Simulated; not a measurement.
## Geometry relaxation of B2NH2OF

System: B2NH2OF, SMILES OB1NB1F.
Method: MP2/6-31G*, RHF.

The geometry comes from this level: PBE0-D4/def2-TZVP. Figures and captions count atoms from 1; the log counts them from 0 in places.

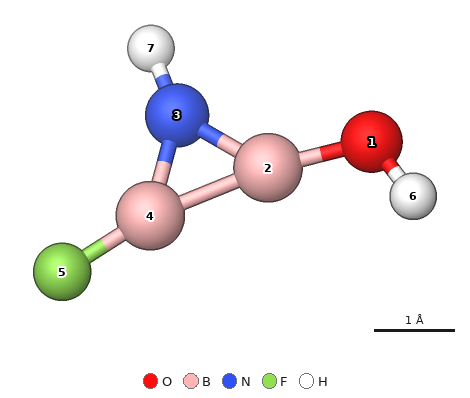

The starting structure (ball-and-stick view, seen at a tilt; atoms are numbered from 1 in the order of the input). Bond lengths as drawn: B–B 1.60 Å, B–F 1.32 Å, B–N 1.40 to 1.42 Å, B–O 1.35 Å, H–N 1.01 Å and H–O 0.96 Å.

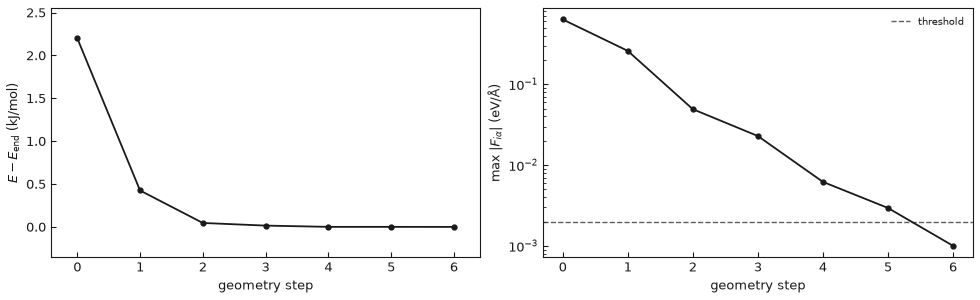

Progress of the relaxation, step by step (the first geometry is step 0 here and step 1 in the log).

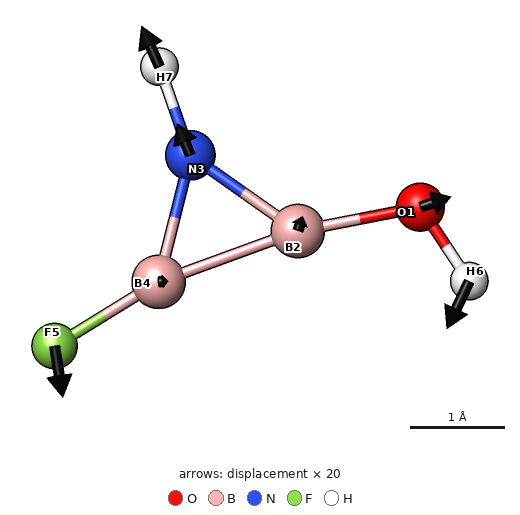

The starting structure with the displacements as black arrows, magnified 20 times (ball-and-stick view, seen on its broad side). The two geometries are laid on each other by the best rigid fit. The energy falls by 2.20 kJ/mol in 6 geometry steps. The largest force component goes from 0.64 to 0.001 eV/Å. The largest moves after the best rigid fit, 0.029 Å, are those of F5 and H6. Largest moves by element: H 0.029 Å, F 0.028 Å, N 0.019 Å, O 0.018 Å, B 0.009 Å. Among the contacts that change: B4–F5 1.317 → 1.333 Å, N3–B4 1.403 → 1.417 Å, B2–N3 1.423 → 1.437 Å, O1–B2 1.347 → 1.361 Å. Among the angles that change: B2–O1–H6 112.9° → 110.6°. (Atoms are counted from 1 in the order of the input.)

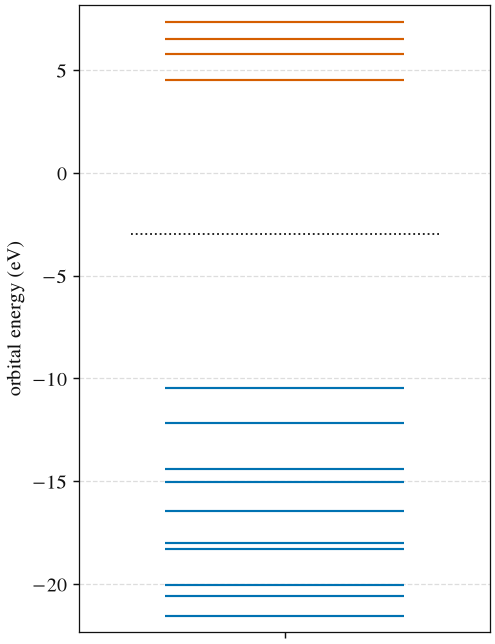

Orbital energies near the frontier (SCF reference); the dotted line parts filled from empty levels, and levels within 0.02 eV of each other stand side by side. Highest filled −10.44 eV, lowest empty 4.54 eV, 14.98 eV apart.

The input and output of the run follow.

## Input file
```yaml
crystal:
  periodic: [false, false, false]
  atoms:
    - {symbol: O, position_ang: [-1.276700, 0.176400, 1.308100]}
    - {symbol: B, position_ang: [-0.379000, 0.150200, 0.304200]}
    - {symbol: "N", position_ang: [0.632200, -0.768200, -0.094800]}
    - {symbol: B, position_ang: [0.587000, 0.339700, -0.954100]}
    - {symbol: F, position_ang: [1.250000, 0.724100, -2.025300]}
    - {symbol: H, position_ang: [-1.829400, 0.960200, 1.293400]}
    - {symbol: H, position_ang: [1.077200, -1.650400, 0.122900]}
basis:
  gaussian:
    orbitals: "6-31G*"
correlation:
  method: mp2
relax:
  f_tol: 0.002
output:
  orbitals: {seedname: orbitals}
```

Launch command:
```bash
dft run molecule.yaml --threads 1 --pin off --max-ram 3480MiB --events-out events.jsonl --progress --plain --runs-dir runs
```

## Output
```
The last accepted step is kept in runs//last_step.txt (removed where the run ends without a failure and the disk answers)
Functional definition: HF
  name "HF"
  exchange = exact_x
  correlation = 0
these checks for a lower state are left out or cut short: cluster_reference
820 factors; integrals over basis functions are off by at most 2.7e-4 eV
mean field evaluation 1: about -7599.1171 eV, gradient 4.1e1 eV
mean field evaluation 2: about -7599.1805 eV, gradient 4.1e1 eV
mean field evaluation 4: about -7602.6819 eV, gradient 3.5e0 eV
mean field evaluation 8: about -7602.7367 eV, gradient 2.1e-1 eV
mean field -7602.73686936 eV, -279.3954266287 hartree, gradient 6.8e-6 eV, S^2 0.000000; 0 other end points of the search recorded, 0 dependent functions left out
5 core orbitals not correlated: weight in the atoms' cores, before any rotation towards them, 1.000 or more for the frozen orbitals, at most 0.000 for the correlated occupied ones
reference -7602.73686936 eV, -279.3954266287 hartree; 13, 13 occupied and 61, 61 virtual orbitals, 820 factors
second order -17.92892361 eV of doubles, -0.00000000 eV of singles
the calculation of the forces begins
relax step   1: F+E_penalty+E_count = -7620.66579296 eV  Δ(F+E_penalty+E_count) = +0.000e0 eV  max|allowed force component| = 6.361e-1 eV/Å  Δτ_max = 0.0000 Å  (46 SCF iters, accepted)
these checks for a lower state are left out or cut short: starts, cluster_reference, orbital_swaps, neighbouring_geometries, increment
820 factors; integrals over basis functions are off by at most 2.8e-4 eV
mean field evaluation 16: about -7602.6285 eV, gradient 4.1e-3 eV
mean field -7602.71128756 eV, -279.3944865149 hartree, gradient 1.6e-6 eV, S^2 0.000000; 0 other end points of the search recorded, 0 dependent functions left out
5 core orbitals not correlated: weight in the atoms' cores, before any rotation towards them, 1.000 or more for the frozen orbitals, at most 0.000 for the correlated occupied ones
reference -7602.71128756 eV, -279.3944865149 hartree; 13, 13 occupied and 61, 61 virtual orbitals, 820 factors
second order -17.97290549 eV of doubles, -0.00000000 eV of singles
the calculation of the forces begins
relax step   2: F+E_penalty+E_count = -7620.68419304 eV  Δ(F+E_penalty+E_count) = -1.840e-2 eV  max|allowed force component| = 2.597e-1 eV/Å  Δτ_max = 0.0139 Å  (49 SCF iters, accepted)
these checks for a lower state are left out or cut short: starts, cluster_reference, orbital_swaps, neighbouring_geometries, increment
820 factors; integrals over basis functions are off by at most 2.9e-4 eV
mean field evaluation 32: about -7602.6881 eV, gradient 1.9e-5 eV
mean field -7602.68806107 eV, -279.3936329574 hartree, gradient 1.6e-6 eV, S^2 0.000000; 0 other end points of the search recorded, 0 dependent functions left out
5 core orbitals not correlated: weight in the atoms' cores, before any rotation towards them, 1.000 or more for the frozen orbitals, at most 0.000 for the correlated occupied ones
reference -7602.68806107 eV, -279.3936329574 hartree; 13, 13 occupied and 61, 61 virtual orbitals, 820 factors
second order -18.00005791 eV of doubles, -0.00000000 eV of singles
the calculation of the forces begins
relax step   3: F+E_penalty+E_count = -7620.68811899 eV  Δ(F+E_penalty+E_count) = -3.926e-3 eV  max|allowed force component| = 4.927e-2 eV/Å  Δτ_max = 0.0110 Å  (49 SCF iters, accepted)
these checks for a lower state are left out or cut short: starts, cluster_reference, orbital_swaps, neighbouring_geometries, increment
820 factors; integrals over basis functions are off by at most 2.9e-4 eV
mean field -7602.68626046 eV, -279.3935667860 hartree, gradient 2.0e-6 eV, S^2 0.000000; 0 other end points of the search recorded, 0 dependent functions left out
5 core orbitals not correlated: weight in the atoms' cores, before any rotation towards them, 1.000 or more for the frozen orbitals, at most 0.000 for the correlated occupied ones
reference -7602.68626046 eV, -279.3935667860 hartree; 13, 13 occupied and 61, 61 virtual orbitals, 820 factors
second order -18.00217771 eV of doubles, -0.00000000 eV of singles
the calculation of the forces begins
relax step   4: F+E_penalty+E_count = -7620.68843816 eV  Δ(F+E_penalty+E_count) = -3.192e-4 eV  max|allowed force component| = 2.293e-2 eV/Å  Δτ_max = 0.0062 Å  (34 SCF iters, accepted)
these checks for a lower state are left out or cut short: starts, cluster_reference, orbital_swaps, neighbouring_geometries, increment
820 factors; integrals over basis functions are off by at most 2.9e-4 eV
mean field -7602.68678059 eV, -279.3935859005 hartree, gradient 3.0e-6 eV, S^2 0.000000; 0 other end points of the search recorded, 0 dependent functions left out
5 core orbitals not correlated: weight in the atoms' cores, before any rotation towards them, 1.000 or more for the frozen orbitals, at most 0.000 for the correlated occupied ones
reference -7602.68678059 eV, -279.3935859005 hartree; 13, 13 occupied and 61, 61 virtual orbitals, 820 factors
second order -18.00181039 eV of doubles, -0.00000000 eV of singles
the calculation of the forces begins
relax step   5: F+E_penalty+E_count = -7620.68859098 eV  Δ(F+E_penalty+E_count) = -1.528e-4 eV  max|allowed force component| = 6.205e-3 eV/Å  Δτ_max = 0.0077 Å  (34 SCF iters, accepted)
these checks for a lower state are left out or cut short: starts, cluster_reference, orbital_swaps, neighbouring_geometries, increment
820 factors; integrals over basis functions are off by at most 2.9e-4 eV
mean field -7602.68723269 eV, -279.3936025147 hartree, gradient 2.9e-6 eV, S^2 0.000000; 0 other end points of the search recorded, 0 dependent functions left out
5 core orbitals not correlated: weight in the atoms' cores, before any rotation towards them, 1.000 or more for the frozen orbitals, at most 0.000 for the correlated occupied ones
reference -7602.68723269 eV, -279.3936025147 hartree; 13, 13 occupied and 61, 61 virtual orbitals, 820 factors
second order -18.00135899 eV of doubles, -0.00000000 eV of singles
the calculation of the forces begins
relax step   6: F+E_penalty+E_count = -7620.68859167 eV  Δ(F+E_penalty+E_count) = -6.944e-7 eV  max|allowed force component| = 2.950e-3 eV/Å  Δτ_max = 0.0022 Å  (34 SCF iters, accepted)
these checks for a lower state are left out or cut short: starts, cluster_reference, orbital_swaps, neighbouring_geometries, increment
820 factors; integrals over basis functions are off by at most 2.9e-4 eV
mean field evaluation 64: about -7602.6873 eV, gradient 1.3e-4 eV
mean field -7602.68725398 eV, -279.3936032972 hartree, gradient 1.1e-6 eV, S^2 0.000000; 0 other end points of the search recorded, 0 dependent functions left out
5 core orbitals not correlated: weight in the atoms' cores, before any rotation towards them, 1.000 or more for the frozen orbitals, at most 0.000 for the correlated occupied ones
reference -7602.68725398 eV, -279.3936032972 hartree; 13, 13 occupied and 61, 61 virtual orbitals, 820 factors
second order -18.00134200 eV of doubles, -0.00000000 eV of singles
the calculation of the forces begins
relax step   7: F+E_penalty+E_count = -7620.68859598 eV  Δ(F+E_penalty+E_count) = -4.305e-6 eV  max|allowed force component| = 1.004e-3 eV/Å  Δτ_max = 0.0012 Å  (34 SCF iters, accepted)
these checks for a lower state are left out or cut short: cluster_reference
820 factors; integrals over basis functions are off by at most 2.9e-4 eV
mean field -7602.68725398 eV, -279.3936032972 hartree, gradient 1.1e-6 eV, S^2 0.000000; 1 other end points of the search recorded, 0 dependent functions left out
5 core orbitals not correlated: weight in the atoms' cores, before any rotation towards them, 1.000 or more for the frozen orbitals, at most 0.000 for the correlated occupied ones
reference -7602.68725398 eV, -279.3936032972 hartree; 13, 13 occupied and 61, 61 virtual orbitals, 820 factors
second order -18.00134200 eV of doubles, -0.00000000 eV of singles
the calculation of the forces begins
Total energy: -7620.68859598 eV, -280.0551404139 hartree
Atom 0 at    -1.287961     0.174357     1.321781 Å, force    -0.000243     0.000442    -0.000176 eV/Å
Atom 1 at    -0.379056     0.143793     0.309874 Å, force     0.000750    -0.000980     0.000314 eV/Å
Atom 2 at     0.641298    -0.784605    -0.091373 Å, force     0.000118    -0.000042     0.000106 eV/Å
Atom 3 at     0.583527     0.340623    -0.950136 Å, force    -0.001004     0.000952    -0.000596 eV/Å
Atom 4 at     1.240492     0.748924    -2.035545 Å, force     0.000484    -0.000141     0.000028 eV/Å
Atom 5 at    -1.826005     0.980357     1.273262 Å, force     0.000021    -0.000110     0.000115 eV/Å
Atom 6 at     1.089006    -1.671448     0.126536 Å, force    -0.000125    -0.000120     0.000208 eV/Å
Dipole moment:    -0.102642    -0.064990     0.170541 e Å
Checks for a lower state left out: cluster_reference
```

## Trajectory as extended XYZ (Å, eV, eV/Å), 7 frames, from step=1 to step=7
```
7
Properties=species:S:1:pos:R:3:forces:R:3 step=1 energy=-7620.66579
O    -1.2767    0.1764    1.3081   -0.1055  -0.4989   0.5292
B    -0.3790    0.1502    0.3042    0.0304   0.3612  -0.3314
N     0.6322   -0.7682   -0.0948    0.2573  -0.5542   0.1605
B     0.5870    0.3397   -0.9541   -0.3930   0.1904   0.2949
F     1.2500    0.7241   -2.0253    0.3689   0.2597  -0.6361
H    -1.8294    0.9602    1.2934   -0.2587   0.4608  -0.0830
H     1.0772   -1.6504    0.1229    0.1006  -0.2189   0.0660
7
Properties=species:S:1:pos:R:3:forces:R:3 step=2 energy=-7620.68419
O    -1.2828    0.1761    1.3141   -0.0861  -0.1819   0.2485
B    -0.3789    0.1490    0.3053   -0.0052   0.1845  -0.1449
N     0.6370   -0.7761   -0.0933    0.1371  -0.2597   0.0572
B     0.5871    0.3410   -0.9544   -0.1545   0.0625   0.1228
F     1.2500    0.7344   -2.0346    0.1276   0.1043  -0.2300
H    -1.8347    0.9696    1.2923   -0.0362   0.1399  -0.0743
H     1.0836   -1.6621    0.1250    0.0174  -0.0495   0.0207
7
Properties=species:S:1:pos:R:3:forces:R:3 step=3 energy=-7620.68812
O    -1.2867    0.1761    1.3194   -0.0184  -0.0356   0.0493
B    -0.3791    0.1471    0.3071   -0.0028   0.0254  -0.0182
N     0.6404   -0.7830   -0.0919    0.0103   0.0027  -0.0146
B     0.5854    0.3410   -0.9531    0.0047  -0.0174   0.0117
F     1.2467    0.7442   -2.0383   -0.0141   0.0034   0.0117
H    -1.8335    0.9766    1.2847    0.0300   0.0104  -0.0422
H     1.0881   -1.6700    0.1265   -0.0097   0.0112   0.0023
7
Properties=species:S:1:pos:R:3:forces:R:3 step=4 energy=-7620.68844
O    -1.2876    0.1751    1.3204   -0.0102  -0.0081   0.0194
B    -0.3791    0.1459    0.3082    0.0003   0.0008  -0.0011
N     0.6410   -0.7840   -0.0915   -0.0029   0.0200  -0.0127
B     0.5848    0.3409   -0.9516    0.0122  -0.0121  -0.0055
F     1.2438    0.7465   -2.0375   -0.0153  -0.0039   0.0216
H    -1.8303    0.9786    1.2798    0.0224  -0.0040  -0.0229
H     1.0887   -1.6710    0.1266   -0.0065   0.0072   0.0012
7
Properties=species:S:1:pos:R:3:forces:R:3 step=5 energy=-7620.68859
O    -1.2873    0.1748    1.3223   -0.0020   0.0027  -0.0046
B    -0.3793    0.1440    0.3096    0.0018  -0.0062   0.0045
N     0.6411   -0.7848   -0.0915   -0.0022   0.0041  -0.0020
B     0.5833    0.3402   -0.9505    0.0031   0.0044  -0.0033
F     1.2410    0.7492   -2.0354   -0.0033  -0.0038   0.0038
H    -1.8265    0.9801    1.2733    0.0029  -0.0019   0.0007
H     1.0891   -1.6715    0.1267   -0.0004   0.0007   0.0009
7
Properties=species:S:1:pos:R:3:forces:R:3 step=6 energy=-7620.68859
O    -1.2888    0.1737    1.3211    0.0028   0.0029   0.0014
B    -0.3789    0.1439    0.3100   -0.0005  -0.0029  -0.0007
N     0.6415   -0.7845   -0.0912    0.0003  -0.0002   0.0007
B     0.5837    0.3407   -0.9499   -0.0019   0.0016  -0.0012
F     1.2401    0.7488   -2.0358    0.0017   0.0002   0.0005
H    -1.8254    0.9808    1.2736   -0.0018  -0.0012  -0.0005
H     1.0891   -1.6714    0.1266   -0.0006  -0.0006  -0.0002
7
Properties=species:S:1:pos:R:3:forces:R:3 step=7 energy=-7620.68860
O    -1.2880    0.1744    1.3218   -0.0002   0.0004  -0.0002
B    -0.3791    0.1438    0.3099    0.0008  -0.0010   0.0003
N     0.6413   -0.7846   -0.0914    0.0001   0.0000   0.0001
B     0.5835    0.3406   -0.9501   -0.0010   0.0010  -0.0006
F     1.2405    0.7489   -2.0355    0.0005  -0.0001   0.0000
H    -1.8260    0.9804    1.2733    0.0000  -0.0001   0.0001
H     1.0890   -1.6714    0.1265   -0.0001  -0.0001   0.0002
```

## Key numbers

| quantity | value |
| --- | --- |
| outcome | converged |
| total energy | −280.055140 hartree |
| SCF energy | −279.393603 hartree |
| MP2 energy | −280.055140 hartree |
| correlation energy | −0.661537 hartree |
| basis functions | 79 |
| largest force | 0.002 eV/Å |
| SCF solution under orbital rotations | stable |
| HOMO of the SCF reference | −10.44 eV |
| LUMO of the SCF reference | 4.54 eV |
| hardware | 1 thread of Arm Neoverse N1, 112 GiB of memory available, shared host |
| wall time | 34 s |
| peak memory | 0.15 GiB |
